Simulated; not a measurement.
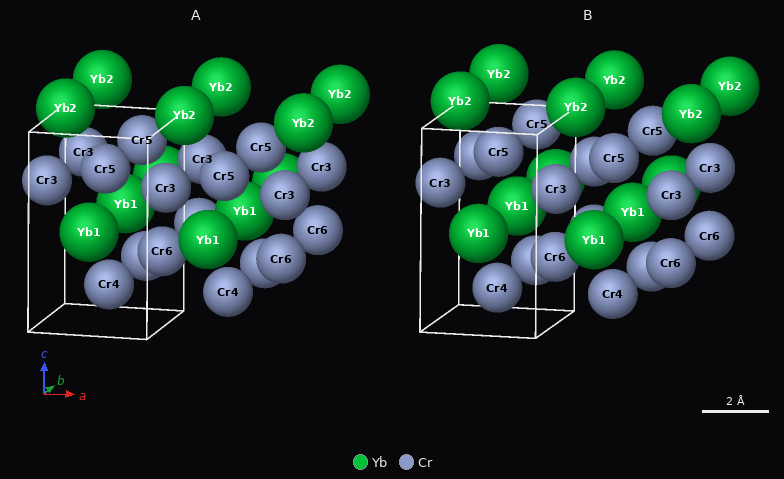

Two geometries of a crystal of YbCr2 (a generated structure, set up in P1) (coarse preliminary run), drawn at one scale. One is the start of a relaxation, the other its converged end. The picture is a spheres-only view of the cell of the calculation, repeated 2 × 2 × 1 with one cell outlined, seen slightly off an axis.

All numbers below come from an electronic-structure code, DFT PBE, scalar-relativistic, plane waves, PAW. (plane-wave cutoff 420 eV; k-point mesh 6 × 4 × 4; occupations gaussian; smearing width 0.2 eV; no spin polarisation; cell and atoms relaxed; force threshold 0.025 eV/Å; at most 60 steps)

> Which one is relaxed?

Structure B is the relaxed one. After 7 accepted moves (8 points after the start) the energy has fallen by 229 meV per atom. Largest force component: 2.6 eV/Å at the start, 0.0011 eV/Å at the end. The pressure goes from 5.17 to 0.01 GPa. At 1 point the geometry stayed and the basis and grid were re-selected for the new cell (energy shift of 0.1 meV per atom at most each time). The atom that moves furthest relative to the cell is Cr5 (0.44 Å along [0 1 3]). By element the largest moves are Cr 0.44 Å, Yb 0.15 Å. The volume changes by +0.3 %, with a 3.773 → 3.658 Å (−3.1 %), b 4.758 → 4.824 Å (+1.4 %), c 6.234 → 6.356 Å (+2.0 %), α 88.9° → 90.0°, β 90.7° → 90.0°, γ 91.0° → 90.0°. Near-neighbour distances that change, for instance: Cr4–Cr5 2.618 → 2.117 Å, Yb1–Cr5 2.780 → 3.212 Å, Yb1–Cr5 (another image) 2.901 → 3.211 Å, Cr4–Cr6 2.382 → 2.114 Å. New bonds form, among them: Cr4–Cr5 (2.62 → 2.12 Å). Within 0.06 Å the space group is P1 at the start and P6/mmm at the end; at a tighter tolerance small leftover displacements or strains of the cell lower it. Cost: 7.7 min on 1 thread of Intel(R) Xeon(R) Processor @ 2.70GHz, with other jobs on the host, peak memory 0.59 GiB.

Limits of the set-up: an element that often carries a moment was run without spin polarisation; 4f states are treated without a Hubbard U.
